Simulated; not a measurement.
# Si$_{62}$O (charge +1): geometry relaxation (part 1 of 3)

Si$_{62}$O (defect cell, 63 atoms in the cell, total charge +1), computed with DFT, PBEsol, PAW, plane waves.

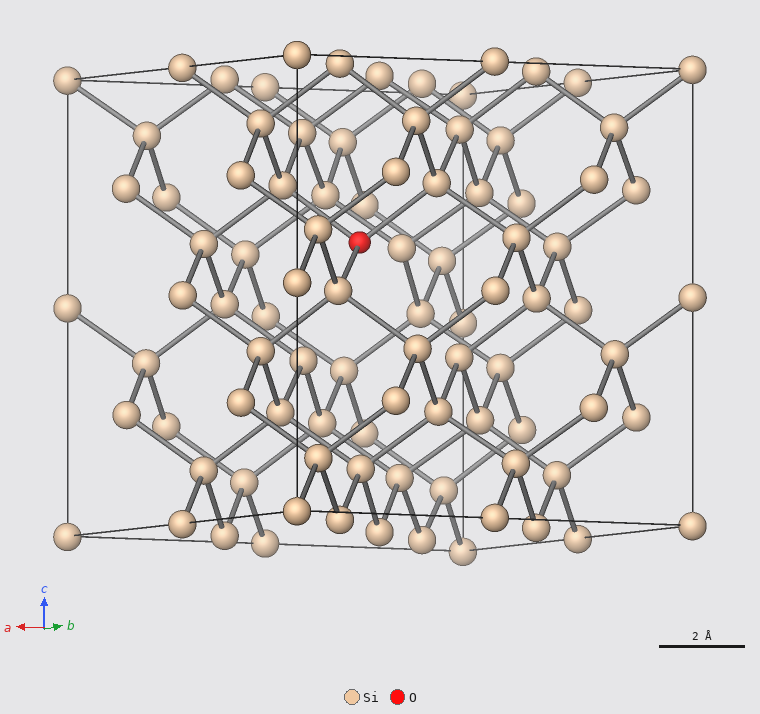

The starting structure (ball-and-stick view of the cell of the calculation, seen at an oblique angle). An atom can appear more than once, as a periodic image. Near neighbours in the periodic cell (some may lie outside the picture): Si has 4 Si at 2.28 to 2.43 Å; Si has 1 O at 2.31 to 2.35 Å and 3 Si at 2.31 to 2.40 Å; Si has 3 Si at 2.28 to 2.37 Å; O has 3 Si at 2.31 to 2.35 Å.

**Input**
```yaml
crystal:
  lattice:
    - [10.865579, 0.000000, 0.000000]
    - [0.000000, 10.865579, 0.000000]
    - [0.000000, 0.000000, 10.865579]
  atoms:
    - { symbol: Si, position: [0.000558, 0.999516, 0.998525] }
    - { symbol: Si, position: [0.001661, 0.001935, 0.499303] }
    - { symbol: Si, position: [0.001290, 0.501227, 0.998187] }
    - { symbol: Si, position: [0.999584, 0.500018, 0.499811] }
    - { symbol: Si, position: [0.500627, 0.999701, 0.000421] }
    - { symbol: Si, position: [0.499561, 0.000756, 0.498177] }
    - { symbol: Si, position: [0.501595, 0.499493, 0.997168] }
    - { symbol: Si, position: [0.122804, 0.127235, 0.121755] }
    - { symbol: Si, position: [0.125326, 0.123506, 0.625028] }
    - { symbol: Si, position: [0.126173, 0.625468, 0.127100] }
    - { symbol: Si, position: [0.124382, 0.624044, 0.627992] }
    - { symbol: Si, position: [0.626249, 0.125032, 0.122809] }
    - { symbol: Si, position: [0.623741, 0.125566, 0.622594] }
    - { symbol: Si, position: [0.622466, 0.625876, 0.124979] }
    - { symbol: Si, position: [0.250289, 0.251788, 0.001977] }
    - { symbol: Si, position: [0.252608, 0.249492, 0.498145] }
    - { symbol: Si, position: [0.251350, 0.750616, 0.000635] }
    - { symbol: Si, position: [0.249899, 0.750308, 0.503394] }
    - { symbol: Si, position: [0.748663, 0.250548, 0.995169] }
    - { symbol: Si, position: [0.747177, 0.248309, 0.502620] }
    - { symbol: Si, position: [0.747752, 0.750877, 0.001905] }
    - { symbol: Si, position: [0.750773, 0.748443, 0.504045], spin: 0.143 }
    - { symbol: Si, position: [0.378414, 0.374856, 0.126854] }
    - { symbol: Si, position: [0.372855, 0.374737, 0.630630], spin: 0.143 }
    - { symbol: Si, position: [0.374649, 0.874706, 0.130396] }
    - { symbol: Si, position: [0.373981, 0.876068, 0.625478] }
    - { symbol: Si, position: [0.874872, 0.376765, 0.126889] }
    - { symbol: Si, position: [0.873985, 0.375785, 0.623441] }
    - { symbol: Si, position: [0.876059, 0.878248, 0.126003] }
    - { symbol: Si, position: [0.874931, 0.874930, 0.627362] }
    - { symbol: Si, position: [0.249455, 0.998352, 0.249786] }
    - { symbol: Si, position: [0.249114, 0.999296, 0.749905] }
    - { symbol: Si, position: [0.248372, 0.501391, 0.250489] }
    - { symbol: Si, position: [0.252045, 0.504792, 0.748488] }
    - { symbol: Si, position: [0.749294, 0.997513, 0.249047] }
    - { symbol: Si, position: [0.749662, 0.998380, 0.750611] }
    - { symbol: Si, position: [0.750252, 0.495808, 0.251595] }
    - { symbol: Si, position: [0.747927, 0.501761, 0.748863], spin: 0.143 }
    - { symbol: Si, position: [0.375667, 0.128188, 0.375672] }
    - { symbol: Si, position: [0.376007, 0.123065, 0.877083] }
    - { symbol: Si, position: [0.373873, 0.626907, 0.376916], spin: 0.143 }
    - { symbol: Si, position: [0.371617, 0.624843, 0.876705] }
    - { symbol: Si, position: [0.874560, 0.124992, 0.375850] }
    - { symbol: Si, position: [0.874036, 0.127807, 0.874647] }
    - { symbol: Si, position: [0.874816, 0.625096, 0.374643] }
    - { symbol: Si, position: [0.874931, 0.624851, 0.873630] }
    - { symbol: Si, position: [0.996690, 0.250743, 0.251649] }
    - { symbol: Si, position: [0.998085, 0.250522, 0.747713] }
    - { symbol: Si, position: [0.997463, 0.749924, 0.250919] }
    - { symbol: Si, position: [0.998396, 0.750856, 0.748760] }
    - { symbol: Si, position: [0.501269, 0.249426, 0.250045] }
    - { symbol: Si, position: [0.495116, 0.252827, 0.749626] }
    - { symbol: Si, position: [0.497977, 0.749731, 0.247422] }
    - { symbol: Si, position: [0.501508, 0.748366, 0.748236], spin: 0.143 }
    - { symbol: Si, position: [0.124694, 0.376984, 0.376323] }
    - { symbol: Si, position: [0.122444, 0.373584, 0.874964] }
    - { symbol: Si, position: [0.122539, 0.871501, 0.378404] }
    - { symbol: Si, position: [0.126388, 0.874935, 0.874751] }
    - { symbol: Si, position: [0.620372, 0.372780, 0.376272], spin: 0.143 }
    - { symbol: Si, position: [0.627533, 0.379633, 0.874671] }
    - { symbol: Si, position: [0.622364, 0.873150, 0.374121] }
    - { symbol: Si, position: [0.626770, 0.874738, 0.873531] }
    - { symbol: O, position: [0.624023, 0.624035, 0.621089], spin: 0.143 }
  symmetry: { detect: false }
kpoints:
  mp_grid: { grid: [1, 1, 1], shift: [0.25, 0.25, 0.25] }
hamiltonian:
  xc: pbesol
total_charge: 1
magnetization:
  spin_polarized: true
scf:
  occupations: { method: fermi_dirac, width: 0.01 }
relax:
  f_tol: 0.03
  max_steps: 80
  escape_saddle: false
  adjacent_minimum: "off"
output:
  forces: true
  eigenvalues: true
  populations: true
  charged_corrections: { epsilon: 11.7 }
  write_density: true
  write_potential: true
  elf: true
  volumetric_format: npy
```

Machine: 1 × NVIDIA H100 80GB HBM3, 4 threads of AMD EPYC, 65 GiB of memory available, shared host.

Command:
```bash
dft run in.yaml --threads 4 --pin off --max-ram 61750MiB --runs-dir r --events-out ev --progress --plain --backend cuda --devices 0, --max-vram 37GiB
```

**Log**
```
Pseudopotentials: kind: paw
Functional definition: PBEsol
  exchange = pbesol_x
  correlation = pbesol_c
Crystal: 63 atoms, lattice volume = 1282.799 Å³
Basis set: ecut = 420 eV, 25173 PW (Γ), exchange–correlation on 150×150×150 points (8 copies of the dense FFT grid, shifted against one another)
Bands: 191, of which v1, the nominal top of the filled ones, is band 127 counted from 1 (126 counted from 0)
Symmetry: 1 space group operations
k-points: 1
Non-local potential: Si, projectors of the file, l = 0: 2, l = 1: 2, l = 2: 2
Non-local potential: O, projectors of the file, l = 0: 2, l = 1: 2, l = 2: 1
PAW form: soft (Blöchl's): semilocal exchange-correlation on the pseudo side does not see the compensation charge
PAW frozen core: Si, regenerated for the run's functional, and the local potential with it (the file was generated under x = pbe(κ = 0.804, μ = 0.2195149727645171), c = pbe(β = 0.06672455060314922))
PAW frozen core: O, regenerated for the run's functional, and the local potential with it (the file was generated under x = pbe(κ = 0.804, μ = 0.2195149727645171), c = pbe(β = 0.06672455060314922))
PAW one-centre angular grid: Si, 110 points (default); XC on 64 Gauss nodes
PAW one-centre angular grid: O, 110 points (default); XC on 64 Gauss nodes
Initial density: superposition of atomic densities (chi_scale 0.1, normalization cell, long waves kept (reshape's long-wave potential 0.65 eV rms))
Starting moments: Σ|m| = 1.001 μB on 7 of 63 sites
Initial wavefunctions: pseudopotential atomic-orbital guess
Functional: x = pbesol(κ = 0.804, μ = 0.12345679012345678), c = pbesol(β = 0.046)
SCF iter   1: F=—  HF=-39118.649336 eV  |F-HF|=—  |Δ(HF+E_count)|=         —  Δρ=4.79e-2 (↑4.79e-2 ↓4.63e-2)  dr2=3.32e2  dr2_m=1.78e-2  M=0.982 μB ∫|m|=1.058 μB  β_m=0.30  ethr=3.10e-3  ⟨swp⟩=6.5  Hψ=1778  notcnv=0  defer=66
preconditioner: auto → Kerker (q_TF=auto, 2.082 Å⁻¹)  [metal: Δε(μ)=0.009 eV  Ē_g=7.931 eV  σ=0.010 eV  W_gap=0.22  n_scr=178 (ndim 8)  ℏωp=16.5 eV  f_vac=0.000  D(μ)=49.05/eV (n_scr^D=388)]
spin=Collinear: Kerker preconditioning applied to the charge; magnetization (m = ρ↑ − ρ↓) channel mixes plain (no charge-response kernel on spin).
SCF iter   2: F=—  HF=-39102.835861 eV  |F-HF|=—  |Δ(HF+E_count)|=    1.58e1  Δρ=2.59e-2 (↑2.53e-2 ↓2.59e-2)  dr2=4.13e1  dr2_m=1.02e-2  M=0.787 μB ∫|m|=0.835 μB  β_m=0.30  ethr=3.10e-3  ⟨swp⟩=4.5  Hψ=1117  notcnv=0  defer=112
preconditioner: auto → Resta (q_TF=auto, 2.082 Å⁻¹)  ε∞=5.3  [insulator: Δε(μ)=0.042 eV  Ē_g=7.893 eV  σ=0.010 eV  W_gap=0.79  n_scr=178 (ndim 8)  ℏωp=16.4 eV  f_vac=0.000  D(μ)=19.30/eV (n_scr^D=92)  ε∞_Penn≈5.3]
spin=Collinear: Resta preconditioning applied to the charge; magnetization (m = ρ↑ − ρ↓) channel mixes plain (no charge-response kernel on spin).
SCF iter   3: F=—  HF=-39096.640130 eV  |F-HF|=—  |Δ(HF+E_count)|=    6.20e0  Δρ=1.35e-2 (↑1.35e-2 ↓1.35e-2)  dr2=1.34e1  dr2_m=1.52e-2  M=0.995 μB ∫|m|=1.030 μB  β_m=0.30  ethr=3.10e-3  ⟨swp⟩=4.5  Hψ=810  notcnv=0  defer=111
SCF iter   4: F=—  HF=-39094.094544 eV  |F-HF|=—  |Δ(HF+E_count)|=    2.55e0  Δρ=7.54e-3 (↑7.19e-3 ↓7.54e-3)  dr2=4.11e0  dr2_m=9.77e-3  M=0.993 μB ∫|m|=1.033 μB  β_m=0.30  ethr=3.10e-3  ⟨swp⟩=3.0  Hψ=638  notcnv=0  defer=112
SCF iter   5: F=—  HF=-39093.489111 eV  |F-HF|=—  |Δ(HF+E_count)|=   6.05e-1  Δρ=3.16e-3 (↑3.16e-3 ↓1.94e-3)  dr2=3.73e-1  dr2_m=1.65e-2  M=0.971 μB ∫|m|=1.062 μB  β_m=0.30  ethr=1.62e-3  ⟨swp⟩=4.0  Hψ=552  notcnv=0  defer=112
SCF iter   6: F=—  HF=-39093.460119 eV  |F-HF|=—  |Δ(HF+E_count)|=   2.90e-2  Δρ=1.81e-3 (↑1.81e-3 ↓1.21e-3)  dr2=9.63e-2  dr2_m=9.48e-3  M=0.999 μB ∫|m|=1.086 μB  β_m=0.30  ethr=1.47e-4  ⟨swp⟩=2.0  Hψ=710  notcnv=0  defer=112
SCF iter   7: F=—  HF=-39093.470370 eV  |F-HF|=—  |Δ(HF+E_count)|=   1.03e-2  Δρ=8.48e-4 (↑8.48e-4 ↓8.34e-4)  dr2=2.42e-2  dr2_m=4.42e-3  M=1.000 μB ∫|m|=1.085 μB  β_m=0.30  ethr=3.80e-5  ⟨swp⟩=4.0  Hψ=553  notcnv=0  defer=112
Mixer restart at iter 7: flushing history
spin-set hold released at iteration 7 (site moments contracting): the magnetisation degrees of freedom join the quasi-Newton model from the next iteration; the mixer history was flushed
SCF iter   8: F=—  HF=-39093.474540 eV  |F-HF|=—  |Δ(HF+E_count)|=   4.17e-3  Δρ=7.70e-4 (↑7.70e-4 ↓6.38e-4)  dr2=1.25e-2  dr2_m=3.49e-3  M=1.000 μB ∫|m|=1.098 μB  β_m=0.65  ethr=9.56e-6  ⟨swp⟩=3.0  Hψ=284  notcnv=0  defer=112
SCF iter   9: F=—  HF=-39093.486261 eV  |F-HF|=—  |Δ(HF+E_count)|=   1.17e-2  Δρ=4.09e-4 (↑2.99e-4 ↓4.09e-4)  dr2=8.99e-3  dr2_m=4.32e-4  M=1.000 μB ∫|m|=1.114 μB  β_m=0.69  ethr=4.92e-6  ⟨swp⟩=3.5  Hψ=666  notcnv=0  defer=112
SCF iter  10: F=—  HF=-39093.488566 eV  |F-HF|=—  |Δ(HF+E_count)|=   2.30e-3  Δρ=3.57e-4 (↑2.94e-4 ↓3.57e-4)  dr2=6.25e-3  dr2_m=2.43e-5  M=1.000 μB ∫|m|=1.131 μB  β_m=0.51  ethr=3.55e-6  ⟨swp⟩=4.0  Hψ=618  notcnv=0  defer=112
SCF iter  11: F=—  HF=-39093.487789 eV  |F-HF|=—  |Δ(HF+E_count)|=   7.77e-4  Δρ=7.57e-5 (↑7.57e-5 ↓4.75e-5)  dr2=2.44e-4  dr2_m=1.50e-5  M=1.000 μB ∫|m|=1.133 μB  β_m=0.67  ethr=2.47e-6  ⟨swp⟩=3.0  Hψ=542  notcnv=0  defer=112
SCF iter  12: F=—  HF=-39093.487818 eV  |F-HF|=—  |Δ(HF+E_count)|=   2.88e-5  Δρ=3.22e-5 (↑3.22e-5 ↓2.19e-5)  dr2=5.98e-5  dr2_m=4.54e-6  M=1.000 μB ∫|m|=1.132 μB  β_m=0.76  ethr=9.66e-8  ⟨swp⟩=2.0  Hψ=579  notcnv=0  defer=112
SCF iter  13: F=—  HF=-39093.487832 eV  |F-HF|=—  |Δ(HF+E_count)|=   1.41e-5  Δρ=9.93e-6 (↑8.69e-6 ↓9.93e-6)  dr2=8.84e-6  dr2_m=4.66e-7  M=1.000 μB ∫|m|=1.131 μB  β_m=0.77  ethr=8.89e-9  ⟨swp⟩=27.5  Hψ=4755  notcnv=0
SCF iter  14: F=—  HF=-39093.487834 eV  |F-HF|=—  |Δ(HF+E_count)|=   2.19e-6  Δρ=5.33e-6 (↑5.33e-6 ↓4.55e-6)  dr2=1.67e-6  dr2_m=1.65e-7  M=1.000 μB ∫|m|=1.130 μB  β_m=0.89  ethr=3.49e-9  ⟨swp⟩=11.0  Hψ=2589  notcnv=0
SCF iter  15: F=-39093.487834 eV  HF=-39093.487834 eV  |F-HF|=7.92e-8  |Δ(HF+E_count)|=   4.30e-7  Δρ=2.94e-6 (↑2.94e-6 ↓1.77e-6)  dr2=2.68e-7  dr2_m=5.49e-8  M=1.000 μB ∫|m|=1.130 μB  ethr=6.61e-10  ⟨swp⟩=12.0  Hψ=3192  notcnv=0
SCF 1 converged in 15 iterations: F = -39093.487834 eV  dr2 = 2.68e-7
  greatest PAW one-centre occupation: 0.885 electrons in one spin orbital (limit 2), on the O atom at site 62 (counted from 0), in its partial waves of l = 0
relax step   1: F+E_penalty+E_count = -39093.48783441 eV  Δ(F+E_penalty+E_count) = +0.000e0 eV  max|allowed force component| = 1.418e0 eV/Å  Δτ_max = 0.0000 Å  (15 SCF iters, dr2 threshold 2.25e-5 eV, accepted)
Initial density: handed on by an earlier stage of this run
Starting moments: Σ|m| = 1.001 μB on 7 of 63 sites; this step starts from the density that it was given
Initial wavefunctions: those handed on with the density
iter 1 solved again at ethr=1.96e-4 eV; its pass at ethr=3.10e-3 eV (dr2=4.96e-1 eV) is discarded
SCF iter   1: F=—  HF=-39094.948081 eV  |F-HF|=—  |Δ(HF+E_count)|=         —  Δρ=3.87e-3 (↑3.87e-3 ↓3.17e-3)  dr2=4.80e-1  dr2_m=1.57e-2  M=1.000 μB ∫|m|=1.124 μB  β_m=0.30  ethr=1.96e-4  ⟨swp⟩=1.5  Hψ=1211  notcnv=0  defer=112
preconditioner: auto → Resta (q_TF=auto, 2.082 Å⁻¹)  ε∞=5.5  [insulator: Δε(μ)=0.103 eV  Ē_g=7.730 eV  σ=0.010 eV  W_gap=0.99  n_scr=178 (ndim 8)  ℏωp=16.4 eV  f_vac=0.000  D(μ)=1.21/eV (n_scr^D=0)  ε∞_Penn≈5.5]
spin=Collinear: Resta preconditioning applied to the charge; magnetization (m = ρ↑ − ρ↓) channel mixes plain (no charge-response kernel on spin).
SCF iter   2: F=—  HF=-39094.863637 eV  |F-HF|=—  |Δ(HF+E_count)|=   8.44e-2  Δρ=2.42e-3 (↑2.42e-3 ↓2.17e-3)  dr2=1.69e-1  dr2_m=8.74e-3  M=1.000 μB ∫|m|=1.125 μB  β_m=0.52  ethr=1.90e-4  ⟨swp⟩=2.0  Hψ=518  notcnv=0  defer=112
relax step   2: F+E_penalty+E_count = -39094.81700900 eV  Δ(F+E_penalty+E_count) = -1.329e0 eV  max|allowed force component| = 1.038e0 eV/Å  Δτ_max = 0.1949 Å  (9 SCF iters, dr2 threshold 1.00e-4 eV, accepted)
preconditioner: auto → Resta (q_TF=auto, 2.082 Å⁻¹)  ε∞=5.5  [insulator: Δε(μ)=0.189 eV  Ē_g=7.747 eV  σ=0.010 eV  W_gap=1.00  n_scr=178 (ndim 8)  ℏωp=16.4 eV  f_vac=0.000  D(μ)=0.02/eV (n_scr^D=0)  ε∞_Penn≈5.5]
spin=Collinear: Resta preconditioning applied to the charge; magnetization (m = ρ↑ − ρ↓) channel mixes plain (no charge-response kernel on spin).
```

Timing: the run behind this (63 atoms in its input, 3 SCF iterations) took 19 s of wall time on one NVIDIA H100 GPU, with 4 threads of AMD EPYC 7R13. The machine was shared, so the time is rough. The program was a development build.
